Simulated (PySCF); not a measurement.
C₃H₁₀BN (SMILES CCCBN)

Input file:

```
{"job": {"kind": "nmr", "xc": "PBE0", "basis": "pcSseg-1"}, "charge": 0, "multiplicity": 1}
C     -2.151528     0.388842     0.031397
C     -0.687535     0.371339     0.459541
C      0.164729    -0.520749    -0.444496
B      1.713801    -0.616543    -0.097321
N      2.260431     0.074353     0.965023
H     -2.244569     0.760830    -0.987180
H     -2.740794     1.030233     0.684639
H     -2.572787    -0.614147     0.066206
H     -0.622433     0.014111     1.490687
H     -0.300460     1.393372     0.432366
H     -0.262414    -1.528127    -0.438443
H      0.055594    -0.170453    -1.475329
H      2.424631    -1.285118    -0.751291
H      1.724710     0.669201     1.575127
H      3.234210     0.040846     1.215333
```

Command:

```sh
OMP_NUM_THREADS=1 python probes_run.py task.json out
```

Geometry: GFN2-xTB.

All numbers below come from PBE0/pcSseg-1, SCF density, gas phase, non-relativistic (PySCF).

Q: What will maps of the electron density and electron localisation function show?

A: B–N (1.38 Å): ρ at the midpoint is about 2 e/Å³; the ELF peaks at about 0.90 between the atoms, as expected for a short, strongly polar bond.
C–C (1.53 Å): ρ at the midpoint is about 1.6 e/Å³; the ELF peaks at about 0.95 between the atoms: localised, covalent bonding.
C–B (1.59 Å): ρ is about 1.4 e/Å³ halfway; the ELF peaks at about 1 between the atoms (a covalent bond).
N–H (1.01 Å): ρ is about 2.9 e/Å³ halfway; the ELF climbs to about 1 towards the hydrogen, as it does in any bond to H (an ordinary covalent bond to hydrogen).

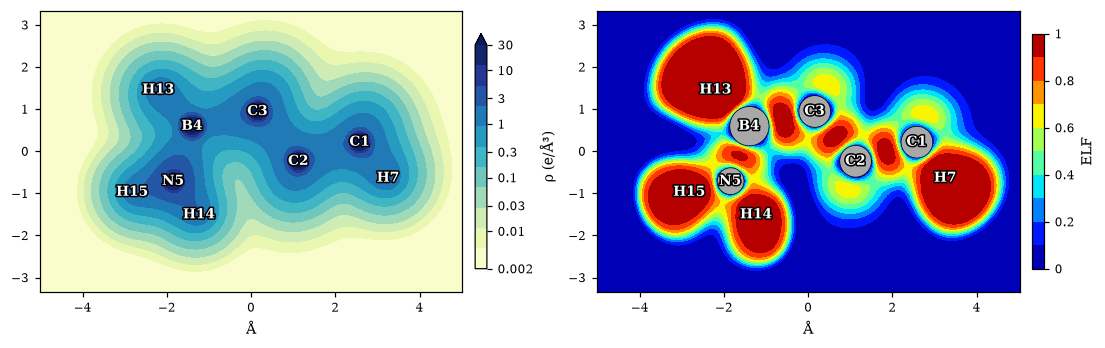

Computed electron density and electron localisation function on the plane of atoms B4, N5 and H15, in this order. Grey discs cover the atomic cores in the ELF map. 

Time and hardware: the PBE0/pcSseg-1 NMR shielding run behind this (15 atoms in its input) took 27 s of wall time on one thread of AMD EPYC, with a peak memory of 0.62 GiB. The host was shared, so the time is rough.
